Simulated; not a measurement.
**Simulated STM of Cr monolayer on Ni(100), started antiferromagnetic**

What would an STM show on Cr monolayer on Ni(100), started antiferromagnetic at several biases?

Method: plane-wave DFT, PBE, built-in PAW, in the first sound run; inputs show where later runs differ.

## (1) The starting structure

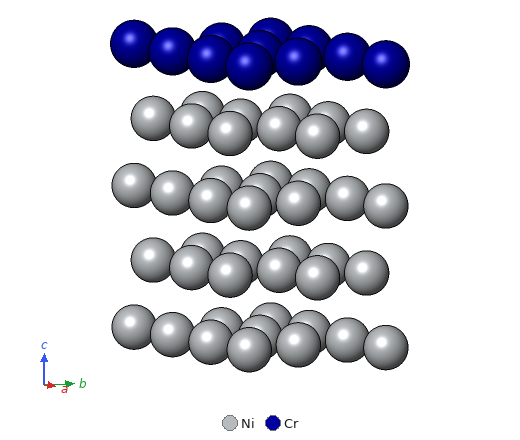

The starting structure, seen from the side, with the c axis up (nickel light grey, chromium blue). 3×1×1 cells are drawn. Some periodic images of atoms are drawn too.

The cell holds 10 atoms: 8 Ni and 2 Cr. Cell: a = 3.520 Å, b = 3.520 Å, c = 24.040 Å, α = 90.0°, β = 90.0°, γ = 90.0°. Vacuum lies along c.

As a file:

```cif
data_structure
_symmetry_space_group_name_H-M 'P 1'
_symmetry_Int_Tables_number 1
_cell_length_a 3.5200
_cell_length_b 3.5200
_cell_length_c 24.0400
_cell_angle_alpha 90.000
_cell_angle_beta 90.000
_cell_angle_gamma 90.000
_cell_volume 297.87
loop_
_atom_site_label
_atom_site_type_symbol
_atom_site_fract_x
_atom_site_fract_y
_atom_site_fract_z
_atom_site_occupancy
Ni1 Ni 0.00000 0.00000 0.35358 1
Ni2 Ni 0.50000 0.50000 0.35358 1
Ni3 Ni 0.00000 0.50000 0.42679 1
Ni4 Ni 0.50000 0.00000 0.42679 1
Ni5 Ni 0.00000 0.00000 0.50000 1
Ni6 Ni 0.50000 0.50000 0.50000 1
Ni7 Ni 0.00000 0.50000 0.57321 1
Ni8 Ni 0.50000 0.00000 0.57321 1
Cr9 Cr 0.00000 0.00000 0.64642 1
Cr10 Cr 0.50000 0.50000 0.64642 1
```

## (2) Relaxation

The structure is relaxed first, because levels and dipoles at a surface follow the positions of the outer atoms.

The input, input.yaml:

```yaml
crystal:
  lattice:
    - [3.52, 0.0, 0.0]
    - [0.0, 3.52, 0.0]
    - [0.0, 0.0, 24.04]
  atoms:
    - { symbol: Ni, position: [0.0, 0.0, 0.353577371], spin: 0.7 }
    - { symbol: Ni, position: [0.5, 0.5, 0.353577371], spin: 0.7 }
    - { symbol: Ni, position: [0.0, 0.5, 0.4267886855], spin: 0.7 }
    - { symbol: Ni, position: [0.5, 0.0, 0.4267886855], spin: 0.7 }
    - { symbol: Ni, position: [0.0, 0.0, 0.5], spin: 0.7 }
    - { symbol: Ni, position: [0.5, 0.5, 0.5], spin: 0.7 }
    - { symbol: Ni, position: [0.0, 0.5, 0.5732113145], spin: 0.7 }
    - { symbol: Ni, position: [0.5, 0.0, 0.5732113145], spin: 0.7 }
    - { symbol: Cr, position: [0.0, 0.0, 0.646422629], spin: 3.0 }
    - { symbol: Cr, position: [0.5, 0.5, 0.646422629], spin: -3.0 }
magnetization:
  spin_polarized: true
kpoints:
  mp_grid: { grid: [8, 8, 1] }
hamiltonian:
  xc: pbe
scf:
  occupations: { method: fermi_dirac, width: 0.1 }
  convergence: { dr2_threshold: 1.0e-08 }
efield:
  axis: 3
  dipole_correction: true
  ramp_position: 0.97
  ramp_width: 0.06
relax:
  f_tol: 0.015
  max_steps: 90
  constraints: [{ sites: [0, 1, 2, 3] }]
output:
  write_potential: true
  write_density: true
  volumetric_format: npy
```

The run is started by

```
$ dft run input.yaml --threads 4 --pin off --max-ram 12288MiB --backend cpu --events-out ev --progress --plain --runs-dir out
```

Numbers of over 12 decimals in the logs are rounded to 6 here.

Log:

```text
Engine: dft, aarch64-unknown-linux-gnu
Pseudopotentials: kind: paw
Pseudopotential: Ni, paw, valence charge 18, recommended cutoff 420 eV (normal), Ni.paw
Pseudopotential: Cr, paw, valence charge 14, recommended cutoff 420 eV (normal), Cr.paw
Functional definition: PBE
  parameter kappa = 0.804
  parameter beta = 0.066725
  exchange = pbe_x(kappa = kappa, mu = beta*pi^2/3)
  correlation = pbe_c(beta = beta)
Crystal: 10 atoms, lattice volume = 297.865 Å³
Basis set: ecut = 420 eV, 5829 PW (Γ), exchange–correlation on 48×48×324 points (8 copies of the dense FFT grid, shifted against one another)
Bands: 111, of which v1, the nominal top of the filled ones, is band 86 counted from 1 (85 counted from 0)
Symmetry: 8 space group operations
k-points: 15 of 64
Non-local potential: Ni, projectors of the file, l = 0: 3, l = 1: 2, l = 2: 3, l = 3: 1
Non-local potential: Cr, projectors of the file, l = 0: 3, l = 1: 2, l = 2: 3, l = 3: 1
PAW form: soft (Blöchl's): semilocal exchange-correlation on the pseudo side does not see the compensation charge
PAW one-centre angular grid: Ni, 590 points (default); XC on 64 Gauss nodes
PAW one-centre angular grid: Cr, 590 points (default); XC on 64 Gauss nodes
Initial density: superposition of atomic densities (neutral atoms: chi_scale 0, normalization atom)
Starting moments: Σ|m| = 11.6 μB on 10 of 10 sites
Initial wavefunctions: pseudopotential atomic-orbital guess
Functional: x = pbe(κ = 0.804, μ = 0.219515), c = pbe(β = 0.066725)
SCF iter   1: F=—  HF=-53463.047956 eV  |F-HF|=—  |Δ(HF+E_count)|=         —  Δρ=3.73e-2 (↑3.40e-2 ↓3.73e-2)  dr2=4.02e1  dr2_m=6.06e-1  M=5.368 μB ∫|m|=10.106 μB  β_m=1.00  ethr=3.10e-3  p=0.000 e·Å  D=6.61e-8 V/Å  ΔV_dip=-0.00 eV  dr2_dipole=5.22e0  V_vac-E_F(+/−)=6.95/6.95 eV  ⟨swp⟩=8.6  Hψ=16109  notcnv=0  defer=125
Mixer restart at iter 1: flushing history
efield: sawtooth ramp at fractional position 0.9700 (set: `efield.ramp_position`, or a place that a band, a saddle search or an elastic batch's reference lends), width 0.0600; the density the first Hamiltonian is built on has a dipole p = 0.000 e·Å; the dipole correction subtracts the counter field D = 6.61e-8 V/Å, which shifts the + side's vacuum level by -0.00 eV against the − side's; the planar-averaged density in the ramp window peaks in size at 2.4e-5 e/Å³
preconditioner: auto → LDOS  [metal: Δε(μ)=0.003 eV  Ē_g=6.934 eV  σ=0.100 eV  W_gap=0.01  n_scr=70 (ndim 8)  ℏωp=20.6 eV  f_vac=0.567  D(μ)=17.78/eV (n_scr^D=176)]
spin=Collinear: LDOS preconditioning applied to the charge; magnetization (m = ρ↑ − ρ↓) channel mixes plain (no charge-response kernel on spin).
SCF iter   2: F=—  HF=-53461.817195 eV  |F-HF|=—  |Δ(HF+E_count)|=    1.23e0  Δρ=2.37e-2 (↑2.37e-2 ↓2.29e-2)  dr2=1.12e1  dr2_m=7.27e-2  M=5.243 μB ∫|m|=10.441 μB  β_m=0.33  ethr=3.10e-3  p=0.003 e·Å  D=1.87e-3 V/Å  ΔV_dip=-0.04 eV  dr2_dipole=1.77e0  V_vac-E_F(+/−)=6.09/6.14 eV  ⟨swp⟩=3.1  Hψ=6094  notcnv=0  defer=264
density mixer auto → msr1: a metal under ldos (density of states about μ 3.57 of a free-electron gas's, 70 screened modes)
SCF iter   3: F=—  HF=-53465.782234 eV  |F-HF|=—  |Δ(HF+E_count)|=    3.97e0  Δρ=9.89e-3 (↑9.86e-3 ↓9.89e-3)  dr2=1.58e0  dr2_m=1.35e-1  M=5.253 μB ∫|m|=10.632 μB  β_m=0.37  ethr=3.10e-3  p=0.001 e·Å  D=3.26e-4 V/Å  ΔV_dip=-0.01 eV  dr2_dipole=3.44e-1  V_vac-E_F(+/−)=5.58/5.59 eV  ⟨swp⟩=2.5  Hψ=5371  notcnv=0  defer=261
SCF iter   4: F=—  HF=-53468.038404 eV  |F-HF|=—  |Δ(HF+E_count)|=    2.26e0  Δρ=9.43e-3 (↑7.45e-3 ↓9.43e-3)  dr2=2.88e-1  dr2_m=9.97e-2  M=5.146 μB ∫|m|=10.650 μB  β_m=0.53  ethr=9.18e-4  p=0.004 e·Å  D=2.18e-3 V/Å  ΔV_dip=-0.05 eV  dr2_dipole=3.07e-3  V_vac-E_F(+/−)=5.21/5.26 eV  ⟨swp⟩=2.5  Hψ=4586  notcnv=0  defer=226
SCF iter   5: F=—  HF=-53469.208344 eV  |F-HF|=—  |Δ(HF+E_count)|=         —  Δρ=1.09e-2 (↑6.38e-3 ↓1.09e-2)  dr2=1.17e-1  dr2_m=1.85e-1  M=4.761 μB ∫|m|=10.554 μB  β_m=0.53  ethr=1.68e-4  p=-0.001 e·Å  D=-8.02e-4 V/Å  ΔV_dip=0.02 eV  dr2_dipole=1.99e-3  V_vac-E_F(+/−)=5.08/5.06 eV  ⟨swp⟩=3.5  Hψ=7825  notcnv=0  defer=223
SCF iter   6: F=—  HF=-53469.279995 eV  |F-HF|=—  |Δ(HF+E_count)|=   7.17e-2  Δρ=5.57e-3 (↑3.87e-3 ↓5.57e-3)  dr2=3.07e-2  dr2_m=5.57e-2  M=4.606 μB ∫|m|=10.381 μB  β_m=0.77  ethr=6.78e-5  p=-0.002 e·Å  D=-1.45e-3 V/Å  ΔV_dip=0.03 eV  dr2_dipole=3.21e-4  V_vac-E_F(+/−)=5.01/4.97 eV  ⟨swp⟩=2.1  Hψ=5661  notcnv=0  defer=231
SCF iter   7: F=—  HF=-53469.317515 eV  |F-HF|=—  |Δ(HF+E_count)|=   3.75e-2  Δρ=5.59e-3 (↑3.26e-3 ↓5.59e-3)  dr2=1.35e-1  dr2_m=6.40e-3  M=4.548 μB ∫|m|=10.361 μB  β_m=0.58  ethr=1.79e-5  p=-0.002 e·Å  D=-1.40e-3 V/Å  ΔV_dip=0.03 eV  dr2_dipole=7.39e-4  V_vac-E_F(+/−)=4.95/4.92 eV  ⟨swp⟩=2.8  Hψ=6506  notcnv=0  defer=239
SCF iter   8: F=—  HF=-53469.275167 eV  |F-HF|=—  |Δ(HF+E_count)|=   4.23e-2  Δρ=1.23e-3 (↑1.23e-3 ↓8.79e-4)  dr2=4.36e-3  dr2_m=1.57e-3  M=4.518 μB ∫|m|=10.274 μB  β_m=0.55  ethr=1.79e-5  p=-0.003 e·Å  D=-1.61e-3 V/Å  ΔV_dip=0.04 eV  dr2_dipole=1.11e-4  V_vac-E_F(+/−)=4.93/4.90 eV  ⟨swp⟩=2.7  Hψ=6725  notcnv=0  defer=237
SCF iter   9: F=—  HF=-53469.274601 eV  |F-HF|=—  |Δ(HF+E_count)|=   5.66e-4  Δρ=4.99e-4 (↑4.99e-4 ↓4.73e-4)  dr2=5.29e-4  dr2_m=4.94e-4  M=4.526 μB ∫|m|=10.276 μB  β_m=0.70  ethr=2.53e-6  p=-0.003 e·Å  D=-1.70e-3 V/Å  ΔV_dip=0.04 eV  dr2_dipole=1.35e-5  V_vac-E_F(+/−)=4.93/4.89 eV  ⟨swp⟩=3.1  Hψ=6324  notcnv=0  defer=237
SCF iter  10: F=—  HF=-53469.274539 eV  |F-HF|=—  |Δ(HF+E_count)|=   6.14e-5  Δρ=3.99e-4 (↑2.41e-4 ↓3.99e-4)  dr2=6.03e-4  dr2_m=6.75e-5  M=4.528 μB ∫|m|=10.278 μB  β_m=0.63  ethr=3.08e-7  p=-0.002 e·Å  D=-1.38e-3 V/Å  ΔV_dip=0.03 eV  dr2_dipole=2.00e-5  V_vac-E_F(+/−)=4.93/4.90 eV  ⟨swp⟩=2.4  Hψ=6157  notcnv=0  defer=231
SCF iter  11: F=—  HF=-53469.274462 eV  |F-HF|=—  |Δ(HF+E_count)|=   7.75e-5  Δρ=1.55e-4 (↑9.15e-5 ↓1.55e-4)  dr2=4.72e-5  dr2_m=2.85e-5  M=4.525 μB ∫|m|=10.274 μB  β_m=0.57  ethr=3.08e-7  p=-0.003 e·Å  D=-1.69e-3 V/Å  ΔV_dip=0.04 eV  dr2_dipole=2.10e-7  V_vac-E_F(+/−)=4.93/4.89 eV  ⟨swp⟩=2.0  Hψ=5170  notcnv=0  defer=232
SCF iter  12: F=—  HF=-53469.274491 eV  |F-HF|=—  |Δ(HF+E_count)|=   2.91e-5  Δρ=2.79e-5 (↑2.79e-5 ↓2.77e-5)  dr2=8.65e-6  dr2_m=1.06e-6  M=4.522 μB ∫|m|=10.270 μB  β_m=0.61  ethr=2.74e-8  p=-0.003 e·Å  D=-1.65e-3 V/Å  ΔV_dip=0.04 eV  dr2_dipole=2.32e-6  V_vac-E_F(+/−)=4.93/4.89 eV  ⟨swp⟩=2.9  Hψ=6187  notcnv=0  defer=232
[...]
SCF iter  12: F=—  HF=-53469.322362 eV  |F-HF|=—  |Δ(HF+E_count)|=   9.15e-9  Δρ=7.98e-7 (↑7.98e-7 ↓3.28e-7)  dr2=1.84e-9  dr2_m=5.60e-10  M=4.665 μB ∫|m|=10.691 μB  β_m=0.72  ethr=1.70e-11  p=-0.002 e·Å  D=-1.00e-3 V/Å  ΔV_dip=0.02 eV  dr2_dipole=3.83e-10  V_vac-E_F(+/−)=4.91/4.89 eV  ⟨swp⟩=2.1  Hψ=4634  notcnv=0  defer=235
SCF iter  13: F=-53469.322362 eV  HF=-53469.322362 eV  |F-HF|=4.42e-9  |Δ(HF+E_count)|=   3.60e-9  Δρ=6.17e-7 (↑2.45e-7 ↓6.17e-7)  dr2=3.78e-9  dr2_m=1.76e-10  M=4.665 μB ∫|m|=10.691 μB  ethr=1.07e-12  p=-0.002 e·Å  D=-9.99e-4 V/Å  ΔV_dip=0.02 eV  dr2_dipole=1.16e-9  V_vac-E_F(+/−)=4.91/4.89 eV  ⟨swp⟩=6.0  Hψ=20209  notcnv=0
SCF 3 converged in 13 iterations: F = -53469.322362 eV  dr2 = 3.78e-9
relax step   3: F+E_penalty+E_count = -53469.32236248 eV  Δ(F+E_penalty+E_count) = -1.700e-2 eV  max|allowed force component| = 4.738e-2 eV/Å  Δτ_max = 0.0630 Å  (13 SCF iters, accepted)
[...]
relax step   4: F+E_penalty+E_count = -53469.32260911 eV  Δ(F+E_penalty+E_count) = -2.466e-4 eV  max|allowed force component| = 2.175e-2 eV/Å  Δτ_max = 0.0034 Å  (11 SCF iters, accepted)
[...]
relax step   5: F+E_penalty+E_count = -53469.32265434 eV  Δ(F+E_penalty+E_count) = -4.523e-5 eV  max|allowed force component| = 3.435e-3 eV/Å  Δτ_max = 0.0019 Å  (9 SCF iters, accepted)
[...]
relax step   6: F+E_penalty+E_count = -53469.32265512 eV  Δ(F+E_penalty+E_count) = -7.802e-7 eV  max|allowed force component| = 3.281e-4 eV/Å  Δτ_max = 0.0003 Å  (7 SCF iters, accepted)
SCF iter   1: F=—  HF=-53469.322655 eV  |F-HF|=—  |Δ(HF+E_count)|=         —  Δρ=1.22e-6 (↑1.22e-6 ↓1.10e-6)  dr2=4.74e-9  dr2_m=2.23e-9  M=4.676 μB ∫|m|=10.721 μB  β_m=1.00  ethr=5.81e-11  p=-0.002 e·Å  D=-9.55e-4 V/Å  ΔV_dip=0.02 eV  dr2_dipole=1.68e-10  V_vac-E_F(+/−)=4.91/4.89 eV  ⟨swp⟩=3.8  Hψ=9163  notcnv=0  defer=244
efield: sawtooth ramp at fractional position 0.9700 (set: `efield.ramp_position`, or a place that a band, a saddle search or an elastic batch's reference lends), width 0.0600; the density the first Hamiltonian is built on has a dipole p = -0.002 e·Å; the dipole correction subtracts the counter field D = -9.55e-4 V/Å, which shifts the + side's vacuum level by +0.02 eV against the − side's; the planar-averaged density in the ramp window peaks in size at 3.7e-5 e/Å³
spin=Collinear: LDOS preconditioning applied to the charge; magnetization (m = ρ↑ − ρ↓) channel mixes plain (no charge-response kernel on spin).
SCF iter   2: F=-53469.322655 eV  HF=-53469.322655 eV  |F-HF|=4.79e-9  |Δ(HF+E_count)|=  2.55e-10  Δρ=7.90e-7 (↑5.80e-7 ↓7.90e-7)  dr2=6.09e-9  dr2_m=2.78e-10  M=4.676 μB ∫|m|=10.721 μB  ethr=2.76e-12  p=-0.002 e·Å  D=-9.55e-4 V/Å  ΔV_dip=0.02 eV  dr2_dipole=5.30e-10  V_vac-E_F(+/−)=4.91/4.89 eV  ⟨swp⟩=6.6  Hψ=21416  notcnv=0
SCF 7 converged in 2 iterations: F = -53469.322655 eV  dr2 = 6.09e-9
relax step   7: F+E_penalty+E_count = -53469.32265513 eV  Δ(F+E_penalty+E_count) = -7.400e-9 eV  max|allowed force component| = 1.018e-4 eV/Å  Δτ_max = 0.0000 Å  (2 SCF iters, accepted)
NSCF: frozen V_eff on 15 k-points
the band table was solved once a step of the walk had ended and its energy, with any forces and stress, was formed, with the checks that follow a solve (17594 applications of the Hamiltonian). They found nothing against the state; the energy, forces and stress were not computed again (output.eigenvalues in the input reference)
WARN: The output density's exchange-correlation potential varies sharply where the density is thin. Do not read a vacuum level from v_tot or v_xc, or from such a field of the output density. On a cell that repeats whose density bears no net charge and no dipole along the vacuum's axis use v_es (v_loc + v_h of the components); under efield.dipole_correction with no amplitude use v_es + v_field, which holds any externa [...]
SCF converged after 2 iterations
Stability not checked: this state was not tested for a lower state beside it, because the mixer in use, unlike msr1, does not test its closes by its own steps (another_mixer; see scf.mixing.algorithm and scf.lower_state_search)
Magnetization: 4.6757 μB (88.3379 up, 83.6621 down)
Absolute magnetization: 10.7257 μB (∫|ρ↑−ρ↓|, with the PAW one-centre terms)
Spin contamination: 2.4084 ħ² per cell (⟨S²⟩ above its minimum at these occupations)
Per-site moments (μB) at R_I (Å): [(0.794166, 1.026719), (0.750949, 1.026719), (0.696710, 1.025646), (0.696710, 1.025646), (0.597717, 1.025646), (0.613534, 1.026726), (0.365885, 1.026719), (0.365885, 1.026719), (2.519683, 1.026722), (-2.478098, 1.026722)]
Free energy (F): -53469.322655 eV
Harris-Foulkes:  -53469.322655 eV  (|F-HF|=4.79e-9)
Internal energy: -53468.805747 eV  (E = F + TS)
E sigma→0 (E₀):  -53469.064201 eV
Entropy (-TS):   -0.516908 eV (-51.691 meV/atom)
Fermi energy:    3.836639 eV
Dipole field:    D = -0.000980 V/Å  (p = -0.001613 e·Å, saw-weighted, corrected)
Work function:   Φ+ = 4.9134 eV   Φ− = 4.8899 eV
Levels:          The Fermi level and band energies are counted from a zero that moves with the ramp; work functions are not
--- Per-component energies (eV) ---
  E_band       = -5025.554582
  E_kinetic    = 2938.493815
  E_local      = -389432.037644  (includes V_loc(G=0)·N_el)
  E_nonlocal   = 5258.548308
  E_hartree    = 191066.330483
  E_xc         = -950.275493
  E_vxc        = -1220.780688  (∫ρ·V_xc dr)
  E_paw        = -15440.737086  (= ΣΔE_a)
  E_vpaw       = -4702.408115  (= ΣTr[D̂ρ^β])
  E_aug_tail   = 0.004825  (compensation charges beyond the density's cutoff)
  E_efield     = 0.000001  (sawtooth field / dipole correction)
  E_vefield    = -0.024136  (∫n·V_field dr)
  E_ewald      = 153090.867045
  E_smearing   = -0.516908  (= −TS)
  E_closure    = 0.000000  (closes the sum)
  Σ components = -53469.322655   (vs F -53469.322655, Δ=0.00e0)
--- Forces (eV/Å), atoms counted from 1 ---
  atom   1  Ni    -0.00000000     0.00000000     0.31895946
  atom   2  Ni     0.00000000     0.00000000     0.32795358
  atom   3  Ni    -0.00000000     0.00000000    -0.32347028
  atom   4  Ni     0.00000000     0.00000000    -0.32347028
  atom   5  Ni     0.00000000     0.00000000    -0.00010182
  atom   6  Ni     0.00000000     0.00000000     0.00007145
  atom   7  Ni     0.00000000     0.00000000     0.00002847
  atom   8  Ni     0.00000000     0.00000000     0.00002847
  atom   9  Cr    -0.00000000     0.00000000    -0.00002091
  atom  10  Cr    -0.00000000     0.00000000     0.00000883
  max |Σ_I F_I| component: 1.30e-5 eV/Å
--- Band table (eV; the first three rows and the last of 30) ---
  k-point 0 ↑: bands = [... 82 lower, 3.3708, 3.3808, 3.4427, 3.6081, 3.6081, 3.6267, 3.6283, 4.0859, ... 21 higher]
  k-point 1 ↑: bands = [... 82 lower, 3.2962, 3.3117, 3.3317, 3.4455, 3.4616, 3.5073, 3.7231, 4.2805, ... 21 higher]
  k-point 2 ↑: bands = [... 82 lower, 3.1667, 3.2108, 3.2135, 3.2949, 3.3480, 3.5581, 3.7820, 4.3923, ... 21 higher]
  k-point 14 ↓: bands = [... 82 lower, 3.9883, 3.9883, 4.0391, 4.0953, 4.1868, 4.1868, 4.3091, 5.1277, ... 21 higher]
--- Relaxed structure (7 steps of the walk, 7 accepted, 0 SCFs on fresh bases) ---
  F+E_penalty+E_count = -53469.32265513 eV   max|allowed force component| = 1.018e-4 eV/Å
  atoms:
    - { symbol: Ni, position: [0.0, 0.0, 0.353577371] }
    - { symbol: Ni, position: [0.500000, 0.500000, 0.353577371] }
    - { symbol: Ni, position: [0.0, 0.500000, 0.4267886855] }
    - { symbol: Ni, position: [0.500000, 0.0, 0.4267886855] }
    - { symbol: Ni, position: [0, 0.0, 0.499847] }
    - { symbol: Ni, position: [0.500000, 0.500000, 0.500216] }
    - { symbol: Ni, position: [0, 0.500000, 0.573733] }
    - { symbol: Ni, position: [0.500000, 0.0, 0.573733] }
    - { symbol: Cr, position: [0, 0.0, 0.650838] }
    - { symbol: Cr, position: [0.500000, 0.500000, 0.651081] }
```

The job ended after 4.2 min (4 threads of Arm Neoverse V1, shared host; peak memory 1.4 GiB; 17 min of CPU time).

Relaxation path:

```
step  energy less that of the first step (eV)  largest force component (eV/Å)
   1                                   0.0000                          0.5217
   2                                  -0.0309                          0.3047
   3                                  -0.0479                          0.0474
   4                                  -0.0481                          0.0218
   5                                  -0.0482                          0.0034
   6                                  -0.0482                          0.0003
   7                                  -0.0482                          0.0001
```

Forces are held to the 8 operations that the run works with; a distortion that breaks them can't arise in this run.

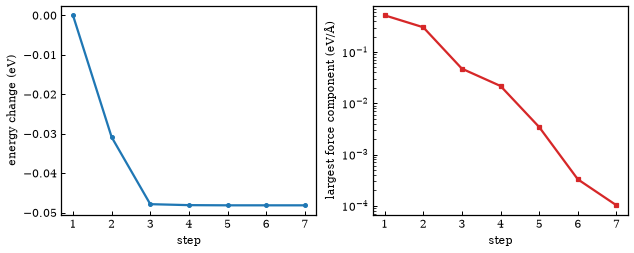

Energy and largest force along the relaxation.

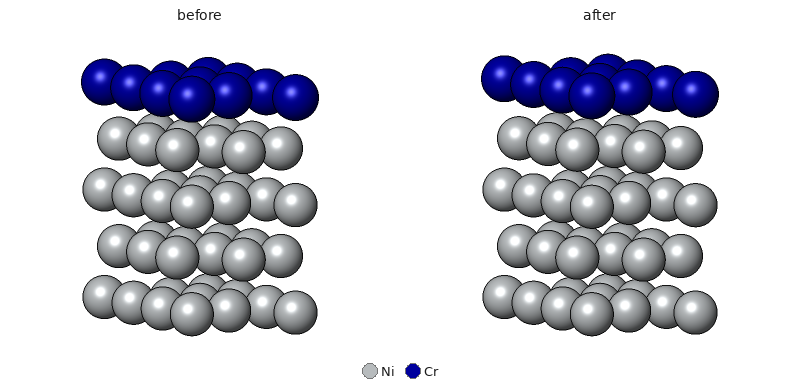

Before and after, at one scale.

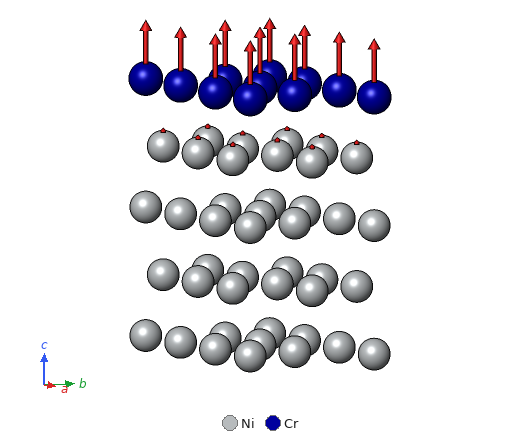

Displacements in the relaxation, exaggerated; the longest in the cell stands for 0.11 Å. 3×1×1 cells are drawn. Some periodic images of atoms are drawn too.

The atoms that moved most (Å):

| atom | dx | dy | dz | length |
| --- | --- | --- | --- | --- |
| Cr10 | 0.000 | 0.000 | 0.112 | 0.112 |
| Cr9 | 0.000 | 0.000 | 0.106 | 0.106 |
| Ni7 | 0.000 | 0.000 | 0.013 | 0.013 |
| Ni8 | 0.000 | 0.000 | 0.013 | 0.013 |
| Ni6 | 0.000 | 0.000 | 0.005 | 0.005 |

This step gave:

* energy at zero smearing: -53469.0642 eV
* total moment: 4.676 μB
* work function, upper face: 4.913 eV
* work function, lower face: 4.890 eV
* dipole along the normal: -0.001613 e·Å
* step between the vacuum levels: 0.02356 eV

Site moment by atom:

| atom | site moment (μB) |
| --- | --- |
| Ni1 | 0.79 |
| Ni2 | 0.75 |
| Ni3 | 0.70 |
| Ni4 | 0.70 |
| Ni5 | 0.60 |
| Ni6 | 0.61 |
| Ni7 | 0.37 |
| Ni8 | 0.37 |
| Cr9 | 2.52 |
| Cr10 | -2.48 |

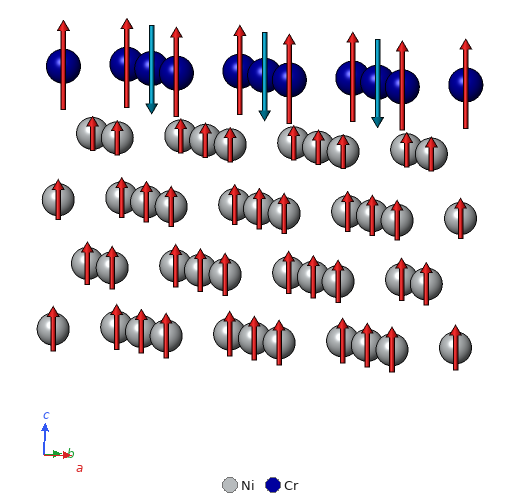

Site moment as arrows, the longest 2.52 μB. Up and down stand for the sign. Arrows give size and sign along the axis of quantisation, drawn up and down the page. Each arrow also spans its atom, so small moments look longer than they are. The two directions have two colours. 3×1×1 cells are drawn. Some periodic images of atoms are drawn too.

The relaxation took 7 steps and lowered the energy by 0.048 eV; the largest force on the free atoms ends at 1.0e-4 eV/Å.

The work function of the upper face is 4.91 eV.

[end of part 1 of 4]

[Logs are printed without paths, hosts, clocks, repeated set-up lines and the standing remarks that a program may print on its own settings, such as how far it seeks lower states.]

[Hosts, paths, dates, database ids (printed as entryN), source tags and the programs' standing remarks are cut or masked in the printed files.]
